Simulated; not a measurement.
Single-point calculation, with input and output: C$_{5}$H$_{8}$ (charge +1)

The run: single-point calculation of C$_{5}$H$_{8}$ (spiropentane), charge +1, multiplicity 2. Method and program: RPA (PBE)/cc-pVDZ, UKS.

The geometry is that of the parent species in another charge or spin state. The geometry comes from this level: PBE0-D4/def2-TZVP.

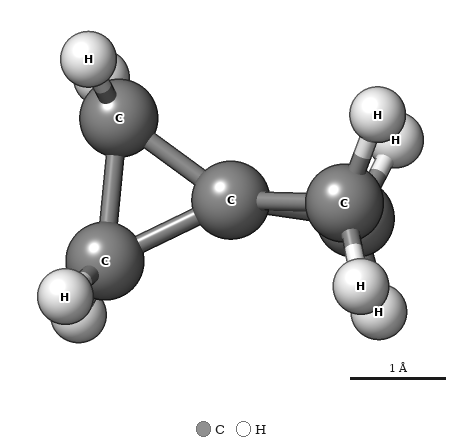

Figure 1. The structure as given in the input (ball-and-stick view, seen at a tilt). Bond lengths as drawn: C–C 1.47 to 1.52 Å and C–H 1.08 Å.

Input:
```yaml
crystal:
  periodic: [false, false, false]
  atoms:
    - {symbol: C, position_ang: [-0.628060, 0.286420, 1.300910]}
    - {symbol: C, position_ang: [-1.017930, -0.940960, 0.497180]}
    - {symbol: C, position_ang: [0.000000, 0.000020, 0.000010]}
    - {symbol: C, position_ang: [1.364390, -0.073670, -0.549380]}
    - {symbol: C, position_ang: [0.281610, 0.728210, -1.248690]}
    - {symbol: H, position_ang: [-0.044530, 0.131660, 2.201560]}
    - {symbol: H, position_ang: [-1.346770, 1.096080, 1.360470]}
    - {symbol: H, position_ang: [-1.994280, -0.942410, 0.025600]}
    - {symbol: H, position_ang: [-0.692030, -1.906820, 0.866690]}
    - {symbol: H, position_ang: [1.684080, -0.998620, -1.016190]}
    - {symbol: H, position_ang: [2.153040, 0.477550, -0.049550]}
    - {symbol: H, position_ang: [-0.114270, 0.333180, -2.177600]}
    - {symbol: H, position_ang: [0.354750, 1.809360, -1.211000]}
basis:
  gaussian: {orbitals: cc-pVDZ}
total_charge: 1
magnetization: {spin_polarized: true, initial_magnetization: 1}
hamiltonian: {xc: {name: PBE}}
correlation: {method: rpa, frozen_orbitals: {C: 1, H: 0}}
accuracy: high
```

Run on 1 thread of Arm Neoverse V2, 24 GiB of memory available, shared host.

Launch command:
```bash
dft run in.yaml --threads 1 --pin off --max-ram 3480MiB --events-out events.jsonl --progress --plain --runs-dir runs
```

Log:
```
Functional definition: PBE
  name "PBE"
  parameter kappa = 0.804
  parameter beta = 0.06672455060314922
  exchange = pbe_x(kappa = kappa, mu = beta*pi^2/3)
  correlation = pbe_c(beta = beta)
2685 factors; integrals over basis functions are off by at most 3.4e-9 eV
mean field evaluation 1: about -5281.9262 eV, gradient 5.2e1 eV
mean field evaluation 2: about -5281.9132 eV, gradient 5.2e1 eV
mean field evaluation 4: about -5294.8277 eV, gradient 2.0e1 eV
mean field evaluation 8: about -5296.8621 eV, gradient 1.4e-1 eV
mean field evaluation 16: about -5296.8624 eV, gradient 2.0e-4 eV
mean field evaluation 32: about -5296.7311 eV, gradient 6.2e-1 eV
mean field evaluation 64: about -5296.4731 eV, gradient 5.4e-2 eV
mean field -5296.86241173 eV, -194.6561032888 hartree, gradient 3.1e-8 eV, S^2 0.752691; 6 other end points of the search recorded, 0 dependent functions left out
5 core orbitals not correlated: weight in the atoms' cores, before any rotation towards them, 1.000 or more for the frozen orbitals, at most 0.000 for the correlated occupied ones
reference -5266.81689317 eV, -193.5519508472 hartree; 14, 13 occupied and 91, 92 virtual orbitals, 2685 factors
Total energy: -5296.92154629 eV, -194.6582764438 hartree
```

Key numbers:

| quantity | value |
| --- | --- |
| outcome | converged |
| total energy | −194.658276 hartree |
| SCF energy | −194.656103 hartree |
| correlation energy | −1.106326 hartree |
| basis functions | 110 |
| ⟨S²⟩ | 0.753 |
| SCF solution under orbital rotations | stable |
| wall time | 45 s |
| peak memory | 0.68 GiB |
